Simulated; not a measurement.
# The perfect armchair germanene nanoribbon (N = 7, H edges), part 2 of 3

What gap, if any, does the armchair germanene nanoribbon (N = 7, H edges) have, and how does it change under strain?

DFT PBE, plane waves, PAW; relaxation of a wire's period (the session's first sound run).

So far. Step 2 (The relaxed wire): The cell's length comes to 7.001 Å with spin left out.

### 3. The wire at its relaxed period

This step: DFT PBE, plane waves, PAW; bands of a perfect wire.

At the relaxed period the bands are computed along the axis; those that cross an energy going forward count the channels that a perfect wire would open there.

The input, input.yaml:

```yaml
crystal:
  lattice:
    - [21.878, 0.0, 0.0]
    - [0.0, 7.67, 0.0]
    - [0.0, 0.0, 7.0007675864]
  atoms:
    - { symbol: Ge, position: [0.225972987, 0.546347924, 0.005794619] }
    - { symbol: Ge, position: [0.407605626, 0.54187004, 0.999154177] }
    - { symbol: Ge, position: [0.592394374, 0.54187004, 0.999154177] }
    - { symbol: Ge, position: [0.774027013, 0.546347924, 0.005794619] }
    - { symbol: Ge, position: [0.225972987, 0.453652076, 0.327538715] }
    - { symbol: Ge, position: [0.407605626, 0.45812996, 0.334179156] }
    - { symbol: Ge, position: [0.592394374, 0.45812996, 0.334179156] }
    - { symbol: Ge, position: [0.774027013, 0.453652076, 0.327538715] }
    - { symbol: H, position: [0.166018094, 0.503750702, 0.435618879] }
    - { symbol: H, position: [0.833981906, 0.503750702, 0.435618879] }
    - { symbol: Ge, position: [0.31556549, 0.545139039, 0.499966976] }
    - { symbol: Ge, position: [0.5, 0.546372065, 0.501307321] }
    - { symbol: Ge, position: [0.68443451, 0.545139039, 0.499966976] }
    - { symbol: Ge, position: [0.31556549, 0.454860961, 0.833366357] }
    - { symbol: Ge, position: [0.5, 0.453627935, 0.832026013] }
    - { symbol: Ge, position: [0.68443451, 0.454860961, 0.833366357] }
    - { symbol: H, position: [0.166018094, 0.496249298, 0.897714454] }
    - { symbol: H, position: [0.833981906, 0.496249298, 0.897714454] }
kpoints:
  mp_grid: { grid: [1, 1, 12] }
  band_path: { path: ["Γ", Z], npoints: 90 }
scf:
  occupations: { method: fermi_dirac, width: 0.05 }
hamiltonian:
  xc: pbe
output:
  dos: { e_range: [-5, 4] }
  write_potential: true
  write_density: true
  volumetric_format: npy
```

Run with:

```bash
$ dft run input.yaml --threads 4 --pin off --max-ram 16384MiB --backend cpu --events-out ev --progress --plain --runs-dir out
```

Numbers of over 12 decimals in the logs are rounded to 6 here.

What it wrote:

```text
[...]
Crystal: 18 atoms, lattice volume = 1174.759 Å³
Basis set: ecut = 420 eV, 22975 PW (Γ)
Bands: 120, of which v1, the nominal top of the filled ones, is band 100 counted from 1 (99 counted from 0)
Symmetry: 4 space group operations
[...]
k-points: 7 of 12
[...]
SCF iter   1: F=—  HF=-60184.653433 eV  |F-HF|=—  |Δ(HF+E_count)|=         —  Δρ=1.39e-3  dr2=6.57e-2  ethr=1.77e-3  ⟨swp⟩=6.0  Hψ=3076  notcnv=0  defer=16
[...]
SCF iter   9: F=-60184.665183 eV  HF=-60184.665183 eV  |F-HF|=1.01e-7  |Δ(HF+E_count)|=   6.96e-8  Δρ=2.09e-6  dr2=5.90e-8  ethr=5.00e-11  ⟨swp⟩=11.6  Hψ=3662  notcnv=0
SCF 1 converged in 9 iterations: F = -60184.665183 eV  dr2 = 5.90e-8
[...]
NSCF: frozen V_eff on 91 k-points
WARN: The output density's exchange-correlation potential varies sharply where the density is thin. Do not read a vacuum level from v_tot or v_xc, or from such a field of the output density. On a cell that repeats whose density bears no net charge and no dipole along the vacuum's axis use v_es (v_loc + v_h of the components); under efield.dipole_correction with no amplitude use v_es + v_field, which holds any externa [...]
SCF converged after 9 iterations
Free energy (F): -60184.665183 eV
[...]
Internal energy: -60184.664188 eV  (E = F + TS)
E sigma→0 (E₀):  -60184.664685 eV
Entropy (-TS):   -0.000995 eV (-0.055 meV/atom)
Fermi energy:    -0.933384 eV
[...]
--- Band table (eV; the first three rows and the last of 7) ---
  k-point 0: bands = [... 96 lower, -1.8445, -1.6985, -1.3422, -1.1899, -0.6689, -0.5816, -0.2947, 0.1654, ... 16 higher]
  k-point 1: bands = [... 96 lower, -1.9121, -1.8251, -1.4600, -1.2700, -0.5989, -0.4584, -0.2064, 0.1425, ... 16 higher]
  k-point 2: bands = [... 96 lower, -2.0515, -1.9197, -1.6980, -1.4455, -0.4508, -0.2047, 0.0138, 0.0816, ... 16 higher]
  k-point 6: bands = [... 96 lower, -2.6003, -2.2743, -2.2550, -2.0274, -0.1291, 0.1461, 0.2181, 0.7093, ... 16 higher]
```

Elapsed: 2.3 min, on 4 threads of Arm Neoverse V1, shared host; peak memory 6.6 GiB; 9.4 min of CPU time.

In the SCF lines HF is the Harris–Foulkes energy and dr2 the Hartree energy of the density residual, in eV; the loop may stop once dr2 is under the threshold and the program's other checks hold. Hψ counts applications of the Hamiltonian.

Numbers from this step:

```yaml
energy_at_zero_smearing: -60184.6647 eV
band_gap: 0.5209 eV
```

The electronic bands at the labelled points (eV, zero at the Fermi level; v1 is the highest filled band, c1 the lowest empty one):

| point | v4 | v3 | v2 | v1 | c1 | c2 | c3 | c4 |
| --- | --- | --- | --- | --- | --- | --- | --- | --- |
| Γ | -0.91 | -0.77 | -0.41 | -0.26 | 0.26 | 0.35 | 0.64 | 1.10 |
| Z | -1.67 | -1.34 | -1.32 | -1.09 | 0.80 | 1.08 | 1.15 | 1.64 |

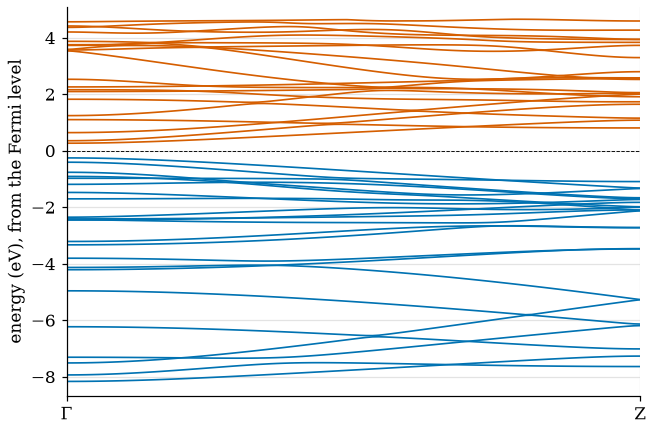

Electronic bands along the path; lines of filled and empty bands in two colours.

The gap is 0.521 eV, with spin left out.

On this path the gap is direct, 0.52 eV, with the valence top at Γ and the conduction bottom at Γ.

### 4. Strain along the wire, period over the relaxed period 0.96

This step: DFT PBE, plane waves, PAW; relaxation at a fixed period.

The period is set to 0.96 times the relaxed one and the atoms relax within it: strain changes bond lengths and angles, which shifts the bands against each other. Against the first PBE run of this kind, the mesh along the wire has 9 points against 12.

The cell differs from the one that the last finished run ended in (c 7.001 → 6.721 Å).

Changes to input.yaml since step 3:

```diff
@@ -4,3 +4,3 @@
     - [0.0, 7.67, 0.0]
-    - [0.0, 0.0, 7.0007675864]
+    - [0.0, 0.0, 6.7207368829]
   atoms:
@@ -25,3 +25,3 @@
 kpoints:
-  mp_grid: { grid: [1, 1, 12] }
+  mp_grid: { grid: [1, 1, 9] }
   band_path: { path: ["Γ", Z], npoints: 90 }
@@ -31,6 +31,6 @@
   xc: pbe
+relax:
+  max_steps: 40
+  f_tol: 0.02
 output:
-  dos: { e_range: [-5, 4] }
-  write_potential: true
-  write_density: true
-  volumetric_format: npy
+  stress: true
```

What it wrote:

```text
Warning: output.stress: scf.convergence.dr2_threshold = 1e-7 eV (the SCF's general default) is looser than the 1.8e-9 eV advised for a printed stress (1e-10 eV for each atom of the cell: 18). What an SCF threshold leaves in a stress goes as its square root, and in the free energy as the threshold itself, and one threshold admits the most on a small cell: [figures from the program's tests cut] Every solve of this run  [...]
[...]
Crystal: 18 atoms, lattice volume = 1127.768 Å³
Basis set: ecut = 420 eV, 21995 PW (Γ), exchange–correlation on 300×108×90 points (8 copies of the dense FFT grid, shifted against one another)
Bands: 120, of which v1, the nominal top of the filled ones, is band 100 counted from 1 (99 counted from 0)
Symmetry: 4 space group operations
[...]
k-points: 5 of 9
[...]
SCF iter   1: F=—  HF=-60184.320849 eV  |F-HF|=—  |Δ(HF+E_count)|=         —  Δρ=1.37e-3  dr2=5.86e-2  ethr=1.77e-3  ⟨swp⟩=6.0  Hψ=2179  notcnv=0  defer=14
[...]
SCF iter   7: F=-60184.334066 eV  HF=-60184.334063 eV  |F-HF|=2.79e-6  |Δ(HF+E_count)|=   1.81e-5  Δρ=1.61e-5  dr2=2.51e-6  ethr=5.00e-9  ⟨swp⟩=4.0  Hψ=1770  notcnv=0
SCF 1 converged in 7 iterations: F = -60184.334066 eV  dr2 = 2.51e-6
[...]
relax step   1: F+E_penalty+E_count = -60184.33406590 eV  Δ(F+E_penalty+E_count) = +0.000e0 eV  max|allowed force component| = 5.610e-1 eV/Å  Δτ_max = 0.0000 Å  (7 SCF iters, dr2 threshold 1.00e-5 eV, accepted)
[...]
SCF iter   7: F=-60184.472131 eV  HF=-60184.472132 eV  |F-HF|=4.19e-7  |Δ(HF+E_count)|=   5.32e-6  Δρ=1.63e-5  dr2=3.30e-6  ethr=9.84e-9  ⟨swp⟩=4.0  Hψ=1744  notcnv=0
SCF 2 converged in 7 iterations: F = -60184.472131 eV  dr2 = 3.30e-6
relax step   2: F+E_penalty+E_count = -60184.47213148 eV  Δ(F+E_penalty+E_count) = -1.381e-1 eV  max|allowed force component| = 1.096e-1 eV/Å  Δτ_max = 0.1393 Å  (7 SCF iters, dr2 threshold 1.97e-5 eV, accepted)
SCF iter   1: F=—  HF=-60184.489406 eV  |F-HF|=—  |Δ(HF+E_count)|=         —  Δρ=1.38e-3  dr2=1.61e-2  ethr=1.06e-4  ⟨swp⟩=3.2  Hψ=982  notcnv=0  defer=47
[...]
SCF iter   7: F=-60184.486226 eV  HF=-60184.486226 eV  |F-HF|=4.45e-8  |Δ(HF+E_count)|=   7.16e-7  Δρ=4.31e-6  dr2=2.99e-7  ethr=3.75e-10  ⟨swp⟩=4.0  Hψ=1770  notcnv=0
SCF 3 converged in 7 iterations: F = -60184.486226 eV  dr2 = 2.99e-7
relax step   3: F+E_penalty+E_count = -60184.48622566 eV  Δ(F+E_penalty+E_count) = -1.409e-2 eV  max|allowed force component| = 3.556e-2 eV/Å  Δτ_max = 0.0527 Å  (7 SCF iters, dr2 threshold 7.51e-7 eV, accepted)
SCF iter   1: F=—  HF=-60184.487398 eV  |F-HF|=—  |Δ(HF+E_count)|=         —  Δρ=3.23e-4  dr2=8.88e-4  ethr=3.82e-6  ⟨swp⟩=2.0  Hψ=932  notcnv=0  defer=48
[...]
SCF iter   7: F=-60184.487098 eV  HF=-60184.487098 eV  |F-HF|=9.07e-9  |Δ(HF+E_count)|=   4.17e-8  Δρ=1.23e-6  dr2=2.44e-8  ethr=5.00e-11  ⟨swp⟩=4.0  Hψ=1770  notcnv=0
SCF 4 converged in 7 iterations: F = -60184.487098 eV  dr2 = 2.44e-8
relax step   4: F+E_penalty+E_count = -60184.48709830 eV  Δ(F+E_penalty+E_count) = -8.726e-4 eV  max|allowed force component| = 8.312e-3 eV/Å  Δτ_max = 0.0086 Å  (7 SCF iters, accepted)
[...]
the band table was solved once a step of the walk had ended and its energy, with any forces and stress, was formed, with the checks that follow a solve (2910 applications of the Hamiltonian). They found nothing against the state; the energy, forces and stress were not computed again (output.eigenvalues in the input reference)
[...]
SCF converged after 7 iterations
Free energy (F): -60184.487098 eV
[...]
Internal energy: -60184.486524 eV  (E = F + TS)
E sigma→0 (E₀):  -60184.486811 eV
Entropy (-TS):   -0.000574 eV (-0.032 meV/atom)
Fermi energy:    -0.783036 eV
[...]
--- Forces (eV/Å), atoms counted from 1 ---
  atom   1  Ge     0.00233576     0.00621166     0.00195659
  atom   2  Ge    -0.00071761    -0.00205832     0.00220892
  atom   3  Ge     0.00071761    -0.00205832     0.00220892
  atom   4  Ge    -0.00233576     0.00621166     0.00195659
  atom   5  Ge     0.00233576    -0.00621166    -0.00195659
  atom   6  Ge    -0.00071761     0.00205832    -0.00220892
  atom   7  Ge     0.00071761     0.00205832    -0.00220892
  atom   8  Ge    -0.00233576    -0.00621166    -0.00195659
  atom   9  H      0.00022928     0.00125239     0.00227559
  atom  10  H     -0.00022928     0.00125239     0.00227559
  atom  11  Ge    -0.00381864    -0.00831236     0.00666402
  atom  12  Ge    -0.00000000    -0.00184221     0.00295806
  atom  13  Ge     0.00381864    -0.00831236     0.00666402
  atom  14  Ge    -0.00381864     0.00831236    -0.00666402
  atom  15  Ge     0.00000000     0.00184221    -0.00295806
  atom  16  Ge     0.00381864     0.00831236    -0.00666402
  atom  17  H      0.00022928    -0.00125239    -0.00227559
  atom  18  H     -0.00022928    -0.00125239    -0.00227559
  max |Σ_I F_I| component: 1.52e-18 eV/Å
--- Stress (GPa, compression-positive) ---
        0.001267      -0.000000      -0.000000
       -0.000000       0.294415       0.008576
       -0.000000       0.008576       1.231518
  P = ⅓ Tr σ = 0.5091 GPa (5.091 kbar)
--- Band table (eV; the first three rows and the last of 5) ---
  k-point 0: bands = [... 96 lower, -1.6644, -1.2783, -1.1352, -1.0960, -0.4681, -0.4229, -0.0792, 0.3395, ... 16 higher]
  k-point 1: bands = [... 96 lower, -1.7993, -1.4783, -1.3467, -1.2069, -0.3818, -0.2109, 0.0626, 0.2898, ... 16 higher]
  k-point 2: bands = [... 96 lower, -1.8720, -1.8471, -1.7108, -1.4521, -0.2036, 0.1386, 0.1853, 0.3767, ... 16 higher]
  k-point 4: bands = [... 96 lower, -2.3863, -2.2831, -2.0204, -1.9095, -0.0347, 0.1939, 0.3977, 0.8192, ... 16 higher]
--- Relaxed structure (4 steps of the walk, 4 accepted, 0 SCFs on fresh bases) ---
  F+E_penalty+E_count = -60184.48709830 eV   max|allowed force component| = 8.312e-3 eV/Å
  atoms:
    - { symbol: Ge, position: [0.220894, 0.546006, 0.000328674] }
    - { symbol: Ge, position: [0.406241, 0.543357, 0.996116] }
    - { symbol: Ge, position: [0.593759, 0.543357, 0.996116] }
    - { symbol: Ge, position: [0.779106, 0.546006, 0.000328674] }
    - { symbol: Ge, position: [0.220894, 0.453994, 0.333005] }
    - { symbol: Ge, position: [0.406241, 0.456643, 0.337218] }
    - { symbol: Ge, position: [0.593759, 0.456643, 0.337218] }
    - { symbol: Ge, position: [0.779106, 0.453994, 0.333005] }
    - { symbol: H, position: [0.163057, 0.504955, 0.456314] }
    - { symbol: H, position: [0.836943, 0.504955, 0.456314] }
    - { symbol: Ge, position: [0.312893, 0.546757, 0.496435] }
    - { symbol: Ge, position: [0.5, 0.547649, 0.498373] }
    - { symbol: Ge, position: [0.687107, 0.546757, 0.496435] }
    - { symbol: Ge, position: [0.312893, 0.453243, 0.836898] }
    - { symbol: Ge, position: [0.5, 0.452351, 0.834960] }
    - { symbol: Ge, position: [0.687107, 0.453243, 0.836898] }
    - { symbol: H, position: [0.163057, 0.495045, 0.877019] }
    - { symbol: H, position: [0.836943, 0.495045, 0.877019] }
```

The job ended after 2.6 min (4 threads; peak memory 6.4 GiB; 10 min of CPU time).

The steps of the relaxation:

| step | energy less that of the first step (eV) | largest force component (eV/Å) |
| --- | --- | --- |
| 1 | 0.0000 | 0.5610 |
| 2 | -0.1381 | 0.1096 |
| 3 | -0.1522 | 0.0356 |
| 4 | -0.1530 | 0.0083 |

Forces are held to the 4 operations that the run works with; a distortion that breaks them can't arise in this run.

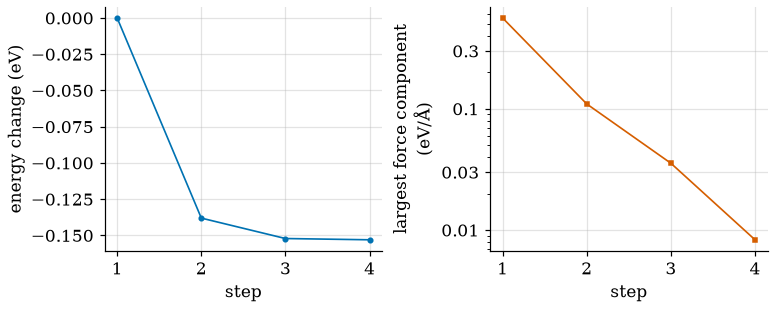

Energy and largest force along the relaxation.

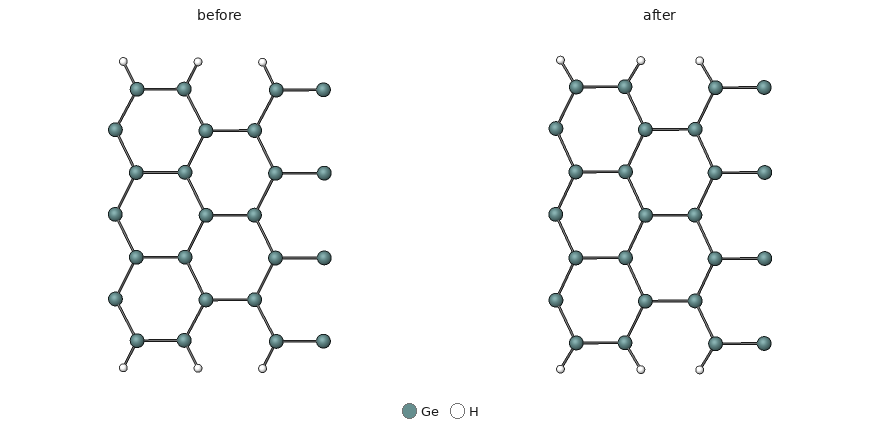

The structure before and after the relaxation, drawn at the same scale.

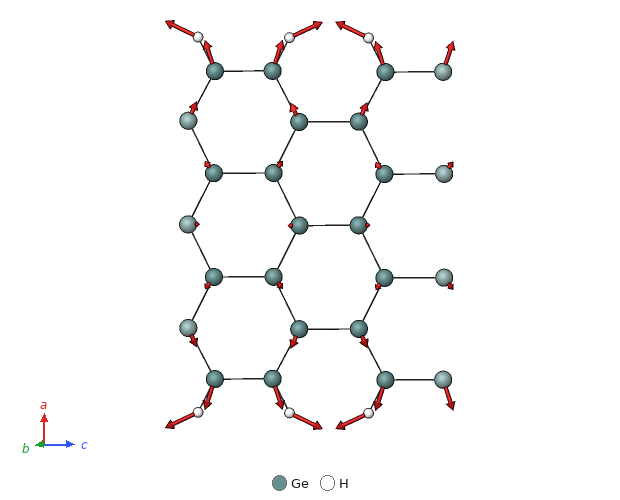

Displacements in the relaxation, exaggerated; the longest in the cell stands for 0.15 Å. Some periodic images of atoms are drawn too.

The atoms that moved most (Å):

| atom | dx | dy | dz | length |
| --- | --- | --- | --- | --- |
| H9 | -0.065 | 0.009 | 0.139 | 0.154 |
| H10 | 0.065 | 0.009 | 0.139 | 0.154 |
| H17 | -0.065 | -0.009 | -0.139 | 0.154 |
| H18 | 0.065 | -0.009 | -0.139 | 0.154 |
| Ge1 | -0.111 | -0.003 | -0.037 | 0.117 |
| Ge4 | 0.111 | -0.003 | -0.037 | 0.117 |
| Ge5 | -0.111 | 0.003 | 0.037 | 0.117 |
| Ge8 | 0.111 | 0.003 | 0.037 | 0.117 |

Final coordinates:

```cif
data_structure
_symmetry_space_group_name_H-M 'P 1'
_symmetry_Int_Tables_number 1
_cell_length_a 21.8780
_cell_length_b 7.6700
_cell_length_c 6.7207
_cell_angle_alpha 90.000
_cell_angle_beta 90.000
_cell_angle_gamma 90.000
_cell_volume 1127.77
loop_
_atom_site_label
_atom_site_type_symbol
_atom_site_fract_x
_atom_site_fract_y
_atom_site_fract_z
_atom_site_occupancy
Ge1 Ge 0.22089 0.54601 0.00033 1
Ge2 Ge 0.40624 0.54336 0.99612 1
Ge3 Ge 0.59376 0.54336 0.99612 1
Ge4 Ge 0.77911 0.54601 0.00033 1
Ge5 Ge 0.22089 0.45399 0.33300 1
Ge6 Ge 0.40624 0.45664 0.33722 1
Ge7 Ge 0.59376 0.45664 0.33722 1
Ge8 Ge 0.77911 0.45399 0.33300 1
H9 H 0.16306 0.50496 0.45631 1
H10 H 0.83694 0.50496 0.45631 1
Ge11 Ge 0.31289 0.54676 0.49644 1
Ge12 Ge 0.50000 0.54765 0.49837 1
Ge13 Ge 0.68711 0.54676 0.49644 1
Ge14 Ge 0.31289 0.45324 0.83690 1
Ge15 Ge 0.50000 0.45235 0.83496 1
Ge16 Ge 0.68711 0.45324 0.83690 1
H17 H 0.16306 0.49504 0.87702 1
H18 H 0.83694 0.49504 0.87702 1
```

This step gave:

* energy at zero smearing: -60184.4868 eV
* band gap: 0.6279 eV

The electronic bands at the labelled points (eV, zero at the Fermi level; v1 is the highest filled band, c1 the lowest empty one):

| point | v4 | v3 | v2 | v1 | c1 | c2 | c3 | c4 |
| --- | --- | --- | --- | --- | --- | --- | --- | --- |
| Γ | -0.88 | -0.50 | -0.35 | -0.31 | 0.31 | 0.36 | 0.70 | 1.12 |
| Z | -1.70 | -1.38 | -1.36 | -1.14 | 0.74 | 1.04 | 1.13 | 1.70 |

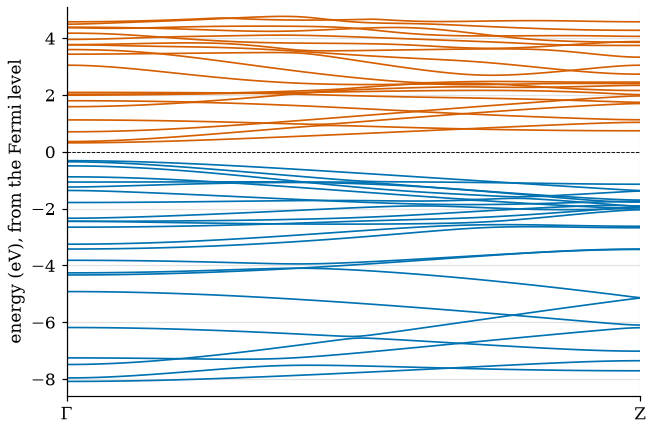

Electronic bands along the path; lines of filled and empty bands in two colours.

The gap is 0.628 eV, against 0.521 eV under PBE at the relaxed period.

### 5. Strain along the wire, period over the relaxed period 0.98

The period is set to 0.98 times the relaxed one and the atoms relax within it: strain changes bond lengths and angles, which shifts the bands against each other. Against the first PBE run of this kind, the mesh along the wire has 9 points against 12.

The cell differs from the one that the last finished run ended in (c 6.721 → 6.861 Å).

Changes to input.yaml since step 4:

```diff
@@ -4,3 +4,3 @@
     - [0.0, 7.67, 0.0]
-    - [0.0, 0.0, 6.7207368829]
+    - [0.0, 0.0, 6.8607522347]
   atoms:
```

What it wrote:

```text
[...]
Crystal: 18 atoms, lattice volume = 1151.263 Å³
Basis set: ecut = 420 eV, 22439 PW (Γ), exchange–correlation on 300×108×96 points (8 copies of the dense FFT grid, shifted against one another)
Bands: 120, of which v1, the nominal top of the filled ones, is band 100 counted from 1 (99 counted from 0)
Symmetry: 4 space group operations
[...]
- { symbol: Ge, position: [0.314421, 0.546205, 0.498473] }
    - { symbol: Ge, position: [0.5, 0.546877, 0.499879] }
    - { symbol: Ge, position: [0.685579, 0.546205, 0.498473] }
    - { symbol: Ge, position: [0.314421, 0.453795, 0.834860] }
    - { symbol: Ge, position: [0.5, 0.453123, 0.833454] }
    - { symbol: Ge, position: [0.685579, 0.453795, 0.834860] }
    - { symbol: H, position: [0.164758, 0.495488, 0.887300] }
    - { symbol: H, position: [0.835242, 0.495488, 0.887300] }
[key lines of the parts left out:]
SCF converged after 7 iterations
Free energy (F): -60184.621313 eV
Fermi energy:    -0.858919 eV
P = ⅓ Tr σ = 0.3108 GPa (3.108 kbar)
```

The job ended after 2.3 min (4 threads; peak memory 6.6 GiB).

The steps of the relaxation:

| step | energy less that of the first step (eV) | largest force component (eV/Å) |
| --- | --- | --- |
| 1 | 0.0000 | 0.2370 |
| 2 | -0.0308 | 0.0524 |
| 3 | -0.0340 | 0.0152 |

The run keeps the 4 symmetry operations that it works with, so distortions that break them were not tested.

The atoms that moved most (Å):

| atom | dx | dy | dz | length |
| --- | --- | --- | --- | --- |
| H10 | 0.028 | 0.006 | 0.071 | 0.077 |
| H9 | -0.028 | 0.006 | 0.071 | 0.077 |
| H18 | 0.028 | -0.006 | -0.071 | 0.077 |
| H17 | -0.028 | -0.006 | -0.071 | 0.077 |
| Ge1 | -0.049 | -0.007 | -0.019 | 0.053 |
| Ge4 | 0.049 | -0.007 | -0.019 | 0.053 |
| Ge5 | -0.049 | 0.007 | 0.019 | 0.053 |
| Ge8 | 0.049 | 0.007 | 0.019 | 0.053 |

The relaxed structure:

```xyz
18
Lattice="21.8780 0.0000 0.0000 0.0000 7.6700 0.0000 0.0000 0.0000 6.8608" Properties=species:S:1:pos:R:3
Ge    4.8946    4.1838    0.0207
Ge    8.9039    4.1625    6.8454
Ge   12.9741    4.1625    6.8454
Ge   16.9834    4.1838    0.0207
Ge    4.8946    3.4862    2.2662
Ge    8.9039    3.5075    2.3022
Ge   12.9741    3.5075    2.3022
Ge   16.9834    3.4862    2.2662
H     3.6046    3.8696    3.0601
H    18.2734    3.8696    3.0601
Ge    6.8789    4.1894    3.4199
Ge   10.9390    4.1945    3.4295
Ge   14.9991    4.1894    3.4199
Ge    6.8789    3.4806    5.7278
Ge   10.9390    3.4755    5.7181
Ge   14.9991    3.4806    5.7278
H     3.6046    3.8004    6.0875
H    18.2734    3.8004    6.0875
```

Electronic bands along the path, in eV, zero at the Fermi level; v1 is the highest filled band, c1 the lowest empty one:

| point | v4 | v3 | v2 | v1 | c1 | c2 | c3 | c4 |
| --- | --- | --- | --- | --- | --- | --- | --- | --- |
| Γ | -0.90 | -0.63 | -0.38 | -0.28 | 0.29 | 0.36 | 0.67 | 1.12 |
| Z | -1.70 | -1.36 | -1.34 | -1.12 | 0.78 | 1.06 | 1.15 | 1.69 |

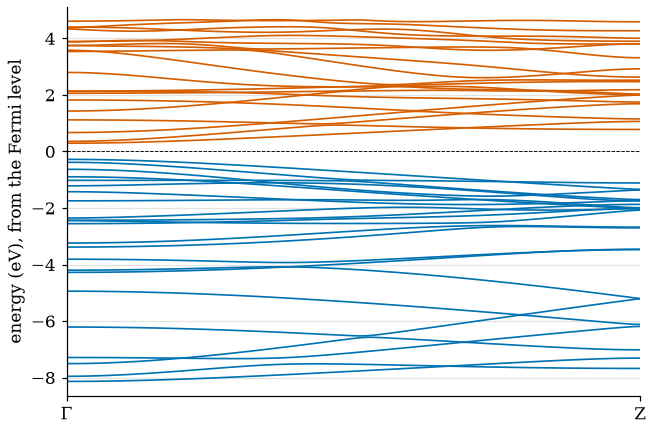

Electronic bands along the path; lines of filled and empty bands in two colours.

The gap is 0.571 eV, against 0.521 eV under PBE at the relaxed period.

[end of part 2 of 3]

[Logs are printed without paths, hosts, clocks, repeated set-up lines and the standing remarks that a program may print on its own settings, such as how far it seeks lower states.]

[Hosts, paths, dates, database ids (printed as entryN), source tags and the programs' standing remarks are cut or masked in the printed files.]
